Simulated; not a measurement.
CH5FOSi2

Input

```
crystal:
  periodic: [false, false, false]
  atoms:
    - { symbol: F, position_ang: [-1.9463, -0.7134, 1.0557] }
    - { symbol: C, position_ang: [-1.5286, 0.6017, 0.7805] }
    - { symbol: O, position_ang: [-0.3527, 0.9971, 1.4137] }
    - { symbol: Si, position_ang: [0.0701, 0.84, -0.1923] }
    - { symbol: Si, position_ang: [1.229, -1.0017, -0.6698] }
    - { symbol: H, position_ang: [-2.3403, 1.3239, 0.7039] }
    - { symbol: H, position_ang: [0.303, 2.1668, -0.7834] }
    - { symbol: H, position_ang: [1.3227, -1.2013, -2.1302] }
    - { symbol: H, position_ang: [0.6889, -2.2246, -0.0063] }
    - { symbol: H, position_ang: [2.6373, -0.8397, -0.169] }
magnetization:
  spin_polarized: true
basis:
  gaussian: { orbitals: def2-SVP }
hamiltonian:
  xc: b3lyp
relax:
  f_tol: 0.02
  max_steps: 50
output:
  orbitals: {}
```

Run with:

```sh
dft run input.yaml --threads 2 --pin off --max-ram 3072MiB --backend cpu --events-out ev --progress --plain --runs-dir out
```

The fields are those of the run's last geometry, not of the input's.

These are results of UKS B3LYP/def2-SVP, not measurements.

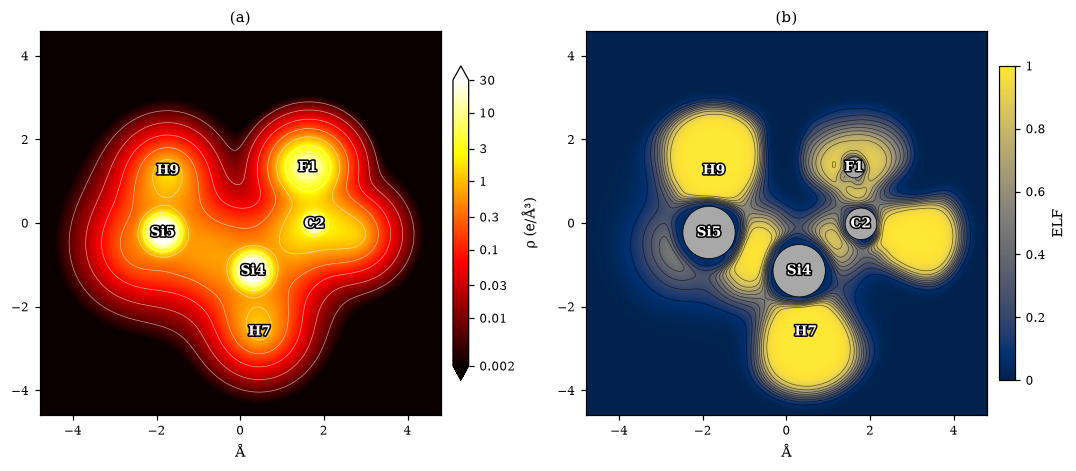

Figure 1. (a) electron density; (b) electron localisation function on the plane of atoms C2, Si4 and Si5. Grey discs cover the atomic cores in the ELF map.

> What does the map show?

Atoms in the plane: F, C, Si and H. C–F (1.36 Å): the density is about 2.1 e/Å³ at the midpoint, with its minimum of 1.7 e/Å³ about 0.5 Å from C; the ELF peaks at about 0.85 between the atoms, as expected for a polar covalent bond. C–Si (1.85 Å): the density is about 0.86 e/Å³ at the midpoint; the ELF peaks at about 0.85 between the atoms: localised, covalent bonding. Si–Si (2.34 Å): the density is about 0.65 e/Å³ at the midpoint; the ELF peaks at about 1 between the atoms (a shared electron pair). Si–H (1.49 Å): ρ is about 0.76 e/Å³ halfway; the ELF climbs to about 1 towards the hydrogen, as it does in any bond to H. The ELF also peaks beside F1, away from the bonds: lone-pair regions.

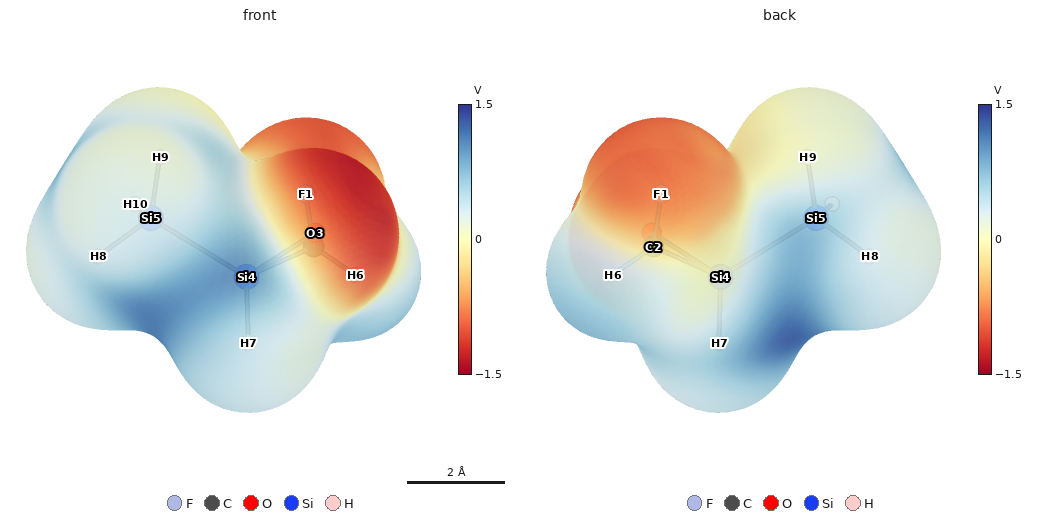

Figure 2. The molecular electrostatic potential painted on the density surface at 0.001 e/bohr³, seen from the front and from behind; the colour scale runs from red (negative) to blue (positive).

> Which sites attract a positive test charge, and which a negative one?

A positive charge is drawn to the negative regions and a negative charge to the positive ones. The most negative region (about −1.3 V, or −30 kcal/mol for a unit charge) lies over O3, the most positive (about +1.2 V, or +28 kcal/mol for a unit charge) over Si4. O3 is a likely acceptor of a hydrogen bond.

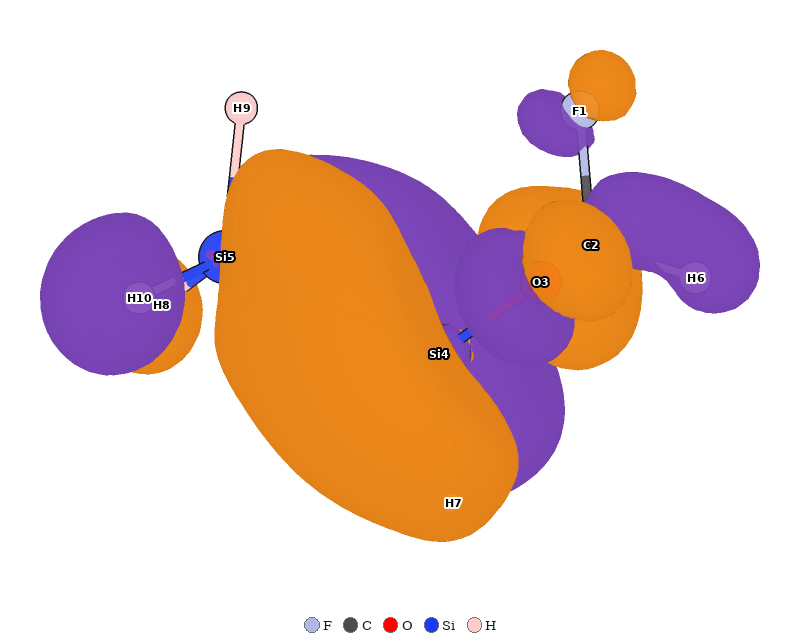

Figure 3. One frontier orbital at ±0.08 Å⁻³ᐟ² (orange and purple are the two phases), seen across its widest extent.

> Which orbital is it: HOMO or LUMO?

The LUMO, at −1.23 eV. Its weight (Hirshfeld) is mainly on Si4 (about 45 %), Si5 (about 20 %), C2 (about 10 %) and O3 (about 10 %).

Time and hardware: the B3LYP/def2-SVP relaxation behind this (10 atoms in its input) needed 67 s of wall time on 2 threads of AMD EPYC 7571, with a peak memory of 0.32 GiB. The host was shared with other jobs. The program was a development build.
